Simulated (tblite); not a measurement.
Geometry relaxation, with input and output: BSi2NH6F2

BSi2NH6F2, computed with GFN2-xTB geometry optimisation, gas phase (tblite 0.8.0).

It belongs to a series of runs on one base structure; here: H on Si replaced by BF2.

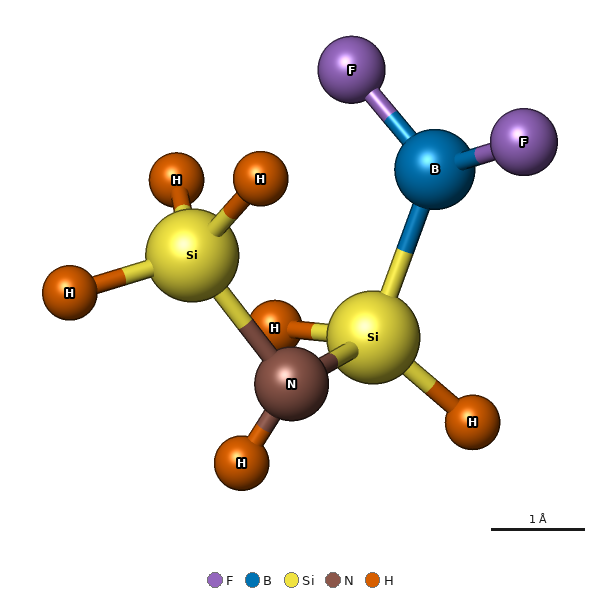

Figure 1. The structure as given in the input (ball-and-stick view, seen at a tilt). Bond lengths as drawn: B–F 1.44 to 1.45 Å, B–Si 1.95 Å, H–N 1.04 Å, H–Si 1.45 to 1.49 Å and N–Si 1.79 Å.

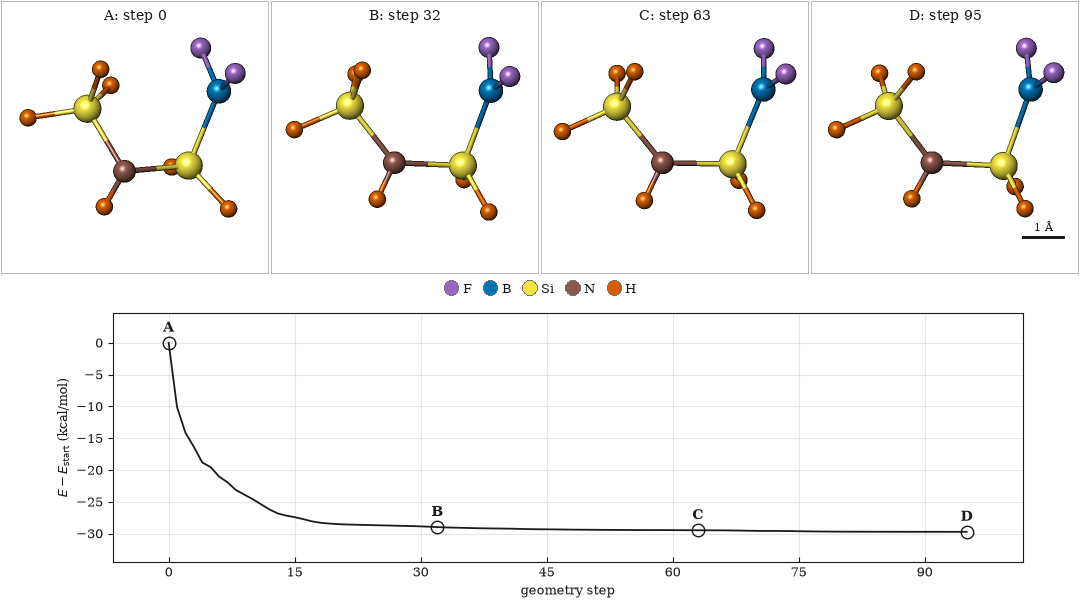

Figure 2. Frames of the relaxation (ball-and-stick view, seen at a tilt) above the curves, on which the letters mark them (steps are counted from 0).

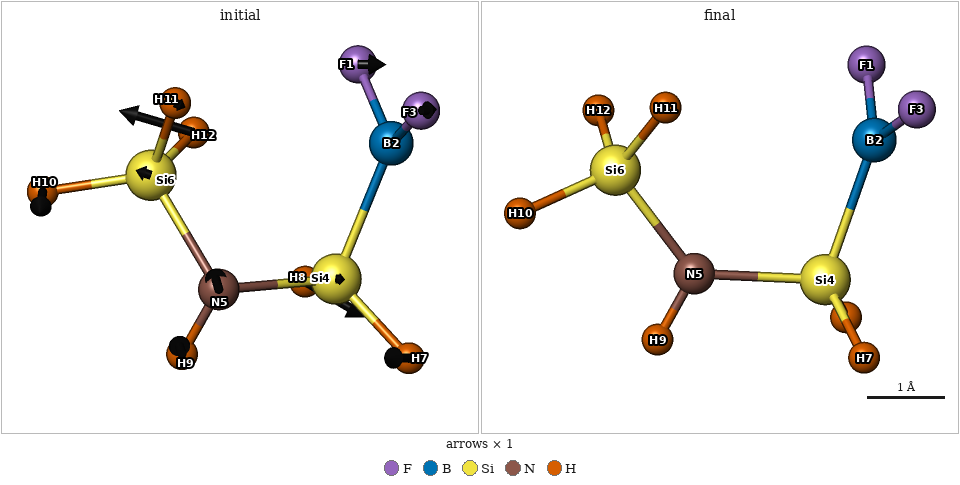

Figure 3. Before (left) and after (right) the relaxation, at one scale (ball-and-stick view, seen at a tilt). The black arrows give the displacements, at true length. H12 moves most after the best rigid fit: 1.03 Å. By element the largest moves are H 1.03 Å, N 0.73 Å, F 0.38 Å, Si 0.22 Å, B 0.06 Å. Among the contacts that change: F1–B2 1.449 → 1.322 Å, B2–F3 1.438 → 1.322 Å, N5–Si6 1.793 → 1.738 Å, N5–H9 1.042 → 1.008 Å. Among the angles that change: Si4–N5–Si6 104.5° → 130.5°, B2–Si4–H8 106.0° → 114.3°, N5–Si6–H10 113.2° → 105.5°. After 95 geometry steps the energy has fallen by 29.7 kcal/mol. Largest force component: 3.2 eV/Å at the start, 0.008 eV/Å at the end. (Atoms are counted from 1 in the order of the input.)

These pictures come from the run below.

### Input
```
{"job": {"kind": "relax", "xc": "GFN2-xTB", "basis": "xTB"}, "charge": 0, "multiplicity": 1}
F     -1.321000     1.207900     1.596000
B     -1.665000     0.776200     0.256400
F     -1.963100     1.816100    -0.690600
Si    -0.927600    -0.936800    -0.316300
N      0.681100    -0.635800    -1.039600
Si     1.507200     0.441200     0.131900
H     -1.833600    -1.642100    -1.212400
H     -0.631900    -1.696600     0.936500
H      1.153200    -1.560900    -1.120200
H      2.914100     0.120200     0.312600
H      1.251000     1.802100    -0.330600
H      0.836700     0.307900     1.450400
```

The first line tells a small driver script what to run in tblite; the rest is the geometry in Å.

Run as:
```bash
OMP_NUM_THREADS=1 python <driver script> task.json out
```

### Output
```
step      E/eV     max force
  0    -550.34022    3.506
  1    -550.77895    2.159
  2    -550.95400    2.715
  3    -551.05019    1.252
  4    -551.15633    0.937
  5    -551.18802    0.947
  6    -551.25263    0.552
  7    -551.29142    0.550
  8    -551.34422    0.714
  9    -551.37539    0.754
 10    -551.40634    0.630
 11    -551.44177    0.523
 12    -551.47656    0.513
 13    -551.50421    0.491
 14    -551.51903    0.497
 15    -551.52939    0.364
 16    -551.54237    0.334
 17    -551.55730    0.355
 18    -551.56699    0.267
 19    -551.57266    0.250
 20    -551.57640    0.186
 21    -551.57891    0.126
 22    -551.58061    0.111
 23    -551.58200    0.107
 24    -551.58346    0.114
 25    -551.58484    0.102
 26    -551.58620    0.102
 27    -551.58761    0.100
 28    -551.58903    0.106
 29    -551.59045    0.126
 30    -551.59218    0.149
 31    -551.59457    0.157
 32    -551.59729    0.158
 33    -551.59945    0.105
 34    -551.60083    0.077
 35    -551.60213    0.108
 36    -551.60372    0.128
 37    -551.60518    0.112
 38    -551.60605    0.071
 39    -551.60662    0.070
 40    -551.60732    0.125
 41    -551.60842    0.157
 42    -551.60987    0.151
 43    -551.61115    0.098
 44    -551.61189    0.060
 45    -551.61233    0.075
 46    -551.61295    0.086
 47    -551.61372    0.065
 48    -551.61443    0.096
 49    -551.61492    0.070
 50    -551.61537    0.097
 51    -551.61578    0.056
 52    -551.61609    0.056
 53    -551.61635    0.071
 54    -551.61666    0.064
 55    -551.61700    0.050
 56    -551.61727    0.036
 57    -551.61740    0.026
 58    -551.61747    0.028
 59    -551.61757    0.037
 60    -551.61779    0.049
 61    -551.61816    0.067
 62    -551.61856    0.061
 63    -551.61883    0.030
 64    -551.61897    0.033
 65    -551.61909    0.037
 66    -551.61936    0.063
 67    -551.61991    0.097
 68    -551.62086    0.116
 69    -551.62198    0.101
 70    -551.62287    0.104
 71    -551.62331    0.088
 72    -551.62320    0.167
 73    -551.62388    0.059
 74    -551.62419    0.060
 75    -551.62547    0.117
 76    -551.62627    0.069
 77    -551.62688    0.075
 78    -551.62745    0.080
 79    -551.62789    0.077
 80    -551.62823    0.043
 81    -551.62842    0.044
 82    -551.62856    0.052
 83    -551.62869    0.040
 84    -551.62881    0.035
 85    -551.62894    0.035
 86    -551.62906    0.025
 87    -551.62916    0.022
 88    -551.62921    0.014
 89    -551.62925    0.014
 90    -551.62928    0.013
 91    -551.62931    0.014
 92    -551.62935    0.015
 93    -551.62939    0.018
 94    -551.62943    0.016
 95    -551.62945    0.009
```

### Trajectory as extended XYZ (Å, eV, eV/Å), 9 of the 96 frames kept, from step=0 to step=95
```
12
Properties=species:S:1:pos:R:3:forces:R:3 step=0 energy=-550.34022
F    -1.3210    1.2079    1.5960   -1.4070  -0.4260  -3.1830
B    -1.6650    0.7762    0.2564    0.8120   3.2210   0.5230
F    -1.9631    1.8161   -0.6906    0.4830  -2.1030   2.6710
Si   -0.9276   -0.9368   -0.3163    0.2110  -0.4310   0.0060
N     0.6811   -0.6358   -1.0396   -0.1130  -0.7090   1.3300
Si    1.5072    0.4412    0.1319   -0.2590  -0.0570  -0.0690
H    -1.8336   -1.6421   -1.2124    0.1910  -0.2800  -0.2170
H    -0.6319   -1.6966    0.9365   -0.3070  -0.1320  -0.3590
H     1.1532   -1.5609   -1.1202   -0.3330   1.0870  -0.2020
H     2.9141    0.1202    0.3126    0.0520  -0.1060  -0.2110
H     1.2510    1.8021   -0.3306    0.0730  -0.0760  -0.1500
H     0.8367    0.3079    1.4504    0.5980   0.0120  -0.1400
12
Properties=species:S:1:pos:R:3:forces:R:3 step=12 energy=-551.47656
F    -1.5642    1.3056    1.4920   -0.1150  -0.0510  -0.3470
B    -1.6334    0.8630    0.2394    0.0520   0.0420  -0.0030
F    -2.0091    1.8246   -0.6003    0.1020  -0.3770   0.3010
Si   -0.9989   -0.9766   -0.2360   -0.0960  -0.5000  -0.0610
N     0.6540   -0.6858   -0.7112   -0.1670  -0.0800   0.0420
Si    1.5839    0.4650    0.1942    0.1570   0.1610   0.0640
H    -1.6636   -1.7536   -1.3181    0.1840   0.3220   0.1670
H    -0.9616   -1.9437    0.9138   -0.1240   0.3380  -0.2380
H     1.1524   -1.3591   -1.2772   -0.2320   0.1100   0.1540
H     2.9869    0.0692    0.1040    0.0020   0.0330  -0.0640
H     1.3138    1.7758   -0.4269    0.0940  -0.0990   0.1540
H     1.1408    0.4148    1.6001    0.1420   0.1000  -0.1690
12
Properties=species:S:1:pos:R:3:forces:R:3 step=24 energy=-551.58346
F    -1.6638    1.2837    1.4758   -0.0440   0.0330  -0.0040
B    -1.6813    0.7963    0.2470   -0.0230  -0.0290  -0.0160
F    -2.0145    1.7174   -0.6394   -0.0350   0.0350   0.0190
Si   -1.0446   -1.0177   -0.2041    0.0780   0.0410  -0.0070
N     0.6348   -0.7093   -0.5407    0.0690   0.0110  -0.0380
Si    1.6619    0.4847    0.2006   -0.0010  -0.0640  -0.0090
H    -1.5704   -1.6748   -1.4049   -0.0300   0.0230  -0.0170
H    -1.1642   -1.9738    0.9082   -0.0040  -0.0670   0.0120
H     1.0564   -1.2736   -1.2621   -0.0020   0.0110   0.1130
H     3.0427    0.0533   -0.0314   -0.0770   0.0180  -0.0280
H     1.4027    1.7983   -0.4037    0.0360  -0.0180   0.0080
H     1.3415    0.5148    1.6287    0.0330   0.0060  -0.0320
12
Properties=species:S:1:pos:R:3:forces:R:3 step=36 energy=-551.60372
F    -1.8043    1.2898    1.4822   -0.0060   0.0060   0.0130
B    -1.7303    0.7972    0.2580   -0.0380   0.0290   0.0210
F    -2.1091    1.6853   -0.6442   -0.0130   0.0200   0.0190
Si   -1.0351   -0.9898   -0.2006   -0.0180  -0.0390  -0.0260
N     0.6478   -0.6960   -0.5095    0.0220   0.0360   0.0120
Si    1.7077    0.4884    0.1920    0.0410   0.1200   0.0150
H    -1.5866   -1.5671   -1.4331    0.0110  -0.0160  -0.0430
H    -1.1818   -2.0282    0.8365   -0.0120   0.0290   0.0140
H     1.1035   -1.3677   -1.1027    0.0000  -0.0720  -0.0240
H     3.0536    0.0247   -0.1464   -0.0050   0.0140   0.0490
H     1.4743    1.8191   -0.3961   -0.0330  -0.1160   0.0280
H     1.4616    0.5437    1.6378    0.0530  -0.0090  -0.0770
12
Properties=species:S:1:pos:R:3:forces:R:3 step=48 energy=-551.61443
F    -1.9091    1.2630    1.5005    0.0210  -0.0150   0.0170
B    -1.7787    0.8099    0.2660   -0.0090   0.0050  -0.0090
F    -2.2109    1.6926   -0.6170   -0.0020   0.0240  -0.0040
Si   -1.0291   -0.9493   -0.2268   -0.0020  -0.0340   0.0110
N     0.6698   -0.7017   -0.4931   -0.0360   0.0520   0.0720
Si    1.7530    0.4844    0.1738    0.0180   0.0140   0.0050
H    -1.5542   -1.4985   -1.4861    0.0020  -0.0090  -0.0180
H    -1.2194   -2.0065    0.7877   -0.0150   0.0400  -0.0090
H     1.1207   -1.4694   -0.9597    0.0630  -0.0560  -0.0360
H     3.0953    0.0275   -0.1809    0.0040   0.0070  -0.0350
H     1.4500    1.7902   -0.4210   -0.0150  -0.0280   0.0050
H     1.6137    0.5572    1.6305   -0.0280  -0.0010   0.0000
12
Properties=species:S:1:pos:R:3:forces:R:3 step=59 energy=-551.61757
F    -1.9139    1.2363    1.5060    0.0130   0.0070  -0.0080
B    -1.7858    0.8160    0.2590    0.0170  -0.0120  -0.0040
F    -2.2364    1.7129   -0.6004    0.0100   0.0010   0.0070
Si   -1.0267   -0.9397   -0.2418    0.0000   0.0140  -0.0160
N     0.6826   -0.7217   -0.4637   -0.0130   0.0140   0.0080
Si    1.7639    0.4812    0.1741   -0.0060  -0.0160   0.0030
H    -1.5330   -1.4893   -1.5099    0.0110   0.0010   0.0050
H    -1.2540   -1.9771    0.7815   -0.0150  -0.0250   0.0060
H     1.1399   -1.4945   -0.9185   -0.0030  -0.0270   0.0010
H     3.1032    0.0423   -0.2162   -0.0080   0.0100  -0.0020
H     1.4249    1.7720   -0.4272   -0.0130   0.0340  -0.0050
H     1.6365    0.5610    1.6311    0.0050   0.0000   0.0040
12
Properties=species:S:1:pos:R:3:forces:R:3 step=71 energy=-551.62331
F    -1.7762    1.2334    1.5036   -0.0030   0.0200  -0.0110
B    -1.7343    0.8167    0.2492    0.0030   0.0130   0.0080
F    -2.1781    1.7429   -0.5818   -0.0010  -0.0100   0.0010
Si   -1.0439   -0.9579   -0.2727    0.0110   0.0140  -0.0380
N     0.6745   -0.7484   -0.4291   -0.0210   0.0120   0.0580
Si    1.7250    0.5023    0.1693    0.0010  -0.0310   0.0110
H    -1.4990   -1.4826   -1.5704   -0.0130   0.0110   0.0200
H    -1.3488   -2.0022    0.7262    0.0320  -0.0050  -0.0200
H     1.1591   -1.5684   -0.7523    0.0160  -0.0730  -0.0460
H     3.0640    0.1357   -0.2934   -0.0230   0.0100   0.0050
H     1.2870    1.7738   -0.4082   -0.0200   0.0100   0.0130
H     1.6717    0.5540    1.6334    0.0170   0.0290  -0.0020
12
Properties=species:S:1:pos:R:3:forces:R:3 step=83 energy=-551.62869
F    -1.7160    1.2460    1.4949    0.0010   0.0110   0.0040
B    -1.7123    0.8227    0.2426    0.0050  -0.0030   0.0070
F    -2.1711    1.7492   -0.5799   -0.0090  -0.0030  -0.0120
Si   -1.0512   -0.9569   -0.3017    0.0120   0.0010   0.0140
N     0.6796   -0.8023   -0.3251    0.0200  -0.0250  -0.0240
Si    1.7144    0.5045    0.1711   -0.0080   0.0090  -0.0010
H    -1.4743   -1.4124   -1.6362    0.0100   0.0120  -0.0090
H    -1.4125   -2.0440    0.6272   -0.0020   0.0030   0.0070
H     1.1657   -1.6500   -0.5745   -0.0130   0.0300   0.0100
H     3.0272    0.2083   -0.4004    0.0000  -0.0100  -0.0030
H     1.1587    1.7441   -0.3773   -0.0110  -0.0190   0.0130
H     1.7930    0.5900    1.6332   -0.0050  -0.0050  -0.0060
12
Properties=species:S:1:pos:R:3:forces:R:3 step=95 energy=-551.62945
F    -1.6988    1.2628    1.4916    0.0040   0.0000  -0.0070
B    -1.7057    0.8252    0.2442    0.0000   0.0050  -0.0080
F    -2.1777    1.7399   -0.5848   -0.0070  -0.0030   0.0040
Si   -1.0477   -0.9554   -0.3025    0.0020   0.0020   0.0010
N     0.6838   -0.8132   -0.3136   -0.0030   0.0030   0.0030
Si    1.7105    0.5023    0.1722    0.0030   0.0030  -0.0080
H    -1.4565   -1.3871   -1.6496   -0.0040  -0.0040   0.0030
H    -1.4237   -2.0477    0.6139   -0.0020  -0.0010   0.0000
H     1.1703   -1.6653   -0.5426   -0.0020   0.0000   0.0000
H     3.0149    0.2200   -0.4244    0.0080   0.0040   0.0000
H     1.1195    1.7305   -0.3628    0.0010  -0.0010   0.0080
H     1.8123    0.5873    1.6324    0.0010  -0.0060   0.0040
```

### Summary

```csv
quantity,value
outcome,converged
total energy,−551.6295 eV
hardware,"1 CPU thread, shared host"
peak memory,0.18 GiB
```

Run time: the GFN2-xTB geometry optimisation behind this (12 atoms in its input) needed 0.46 s on one thread of Arm Neoverse V2. The machine was shared, so the time is rough.
